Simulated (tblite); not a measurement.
**Polarizability calculation, with input and output: BH4O4 (charge −1)**

- system: BH4O4, charge −1, SMILES O[B-](O)(O)O
- method: GFN1-xTB, R-SCC (tblite 0.8.0)

The geometry comes from this level: GFN2-xTB.

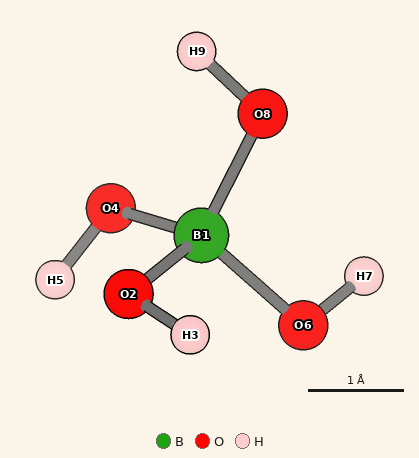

Figure 1. The structure as given in the input (ball-and-stick view, seen at a tilt; atoms are numbered from 1 in the order of the input). Bond lengths as drawn: B–O 1.49 Å and H–O 0.95 to 0.96 Å.

**The input (xtb_job.py)**
```python
"""GFN1-xTB finite-field polarizability"""
import json
import numpy as np
from tblite.interface import Calculator
from tblite.library import ffi
from tblite.interface import symbols_to_numbers

symbols = list(map(str, np.loadtxt("molecule.xyz", skiprows=2, usecols=0, dtype=str, ndmin=1)))
numbers = np.array(symbols_to_numbers(symbols))
positions = np.loadtxt("molecule.xyz", skiprows=2, usecols=(1, 2, 3), ndmin=2) / 0.52917721

def dipole(field):
    calc = Calculator("GFN1-xTB", numbers, positions, charge=-1, uhf=0)
    calc.set("verbosity", 0)
    calc.set("accuracy", 0.01)
    calc.add("electric-field", ffi.new("double[3]", list(field)))
    return calc.singlepoint()

F = 0.001  # field step, atomic units
result = dipole([0.0, 0.0, 0.0])
alpha = np.array([(dipole(F * v).get('dipole') - dipole(-F * v).get('dipole')) / (2 * F) for v in np.eye(3)])
print(f"E = {result.get('energy'):.8f} Eh")
print("polarizability tensor (bohr^3)")
for row in alpha:
    print("".join(f"{v:12.4f}" for v in row))
w = np.linalg.eigvalsh((alpha + alpha.T) / 2)
print("principal values", np.round(w, 3), " isotropic %.3f" % w.mean())
out = {k: np.asarray(result.get(k)).tolist() for k in ("energy", "gradient", "charges", "dipole", "orbital-energies", "orbital-occupations")}
out.update(symbols=symbols, positions=(positions * 0.529177210903).tolist(), alpha=alpha.tolist())
json.dump(out, open("results.json", "w"))
```

**File molecule.xyz**
```
9

B      0.001980     0.000190    -0.002420
O      0.002120     0.021100     1.483390
H     -0.871520     0.309310     1.740120
O      1.416260     0.001090    -0.458040
H      1.875840     0.606280     0.120420
O     -0.754300     1.187720    -0.475530
H     -0.991820     1.001630    -1.381490
O     -0.656680    -1.209670    -0.558520
H     -0.021870    -1.917660    -0.467920
```

Hardware: 1 thread of Intel Xeon @ 2.70GHz, 189 GiB of memory available, shared host.

Run as:
```bash
python xtb_job.py
```

**Log**
```
E = -22.72691254 Eh
polarizability tensor (bohr^3)
     11.5239     -1.0582      0.8800
     -1.0582     10.2461      1.4842
      0.8800      1.4842     10.9298
principal values [ 8.449 12.095 12.156]  isotropic 10.900
```

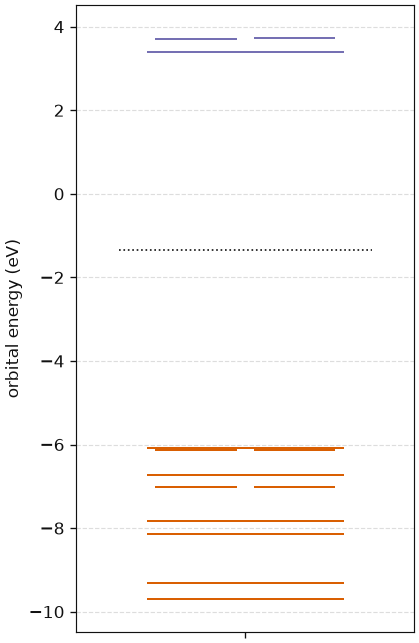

Figure 2. Orbital energies near the frontier; the dotted line parts filled from empty levels, and levels within 0.02 eV of each other stand side by side. Highest filled −6.09 eV, lowest empty 3.40 eV, 9.49 eV apart.

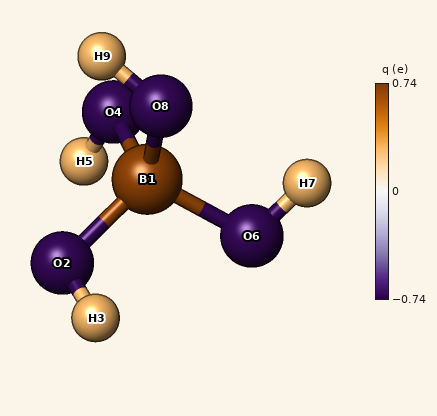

Figure 3. Mulliken charges, as the colour of each atom (ball-and-stick view, seen at a tilt; atoms are numbered from 1 in the order of the input). By element: B +0.69, O −0.70 and H +0.28 e.

**Summary**

```tsv
quantity	value
outcome	converged
total energy	−22.726913 hartree
basis functions	28
largest force	0.579 eV/Å
HOMO	−6.09 eV
LUMO	3.40 eV
peak memory	0.068 GiB
```

Time and hardware: the tblite run behind this (9 atoms in its input) took 0.16 s of wall time on one thread of Intel Xeon at 2.7 GHz. The machine was shared with other jobs, which can slow a run.
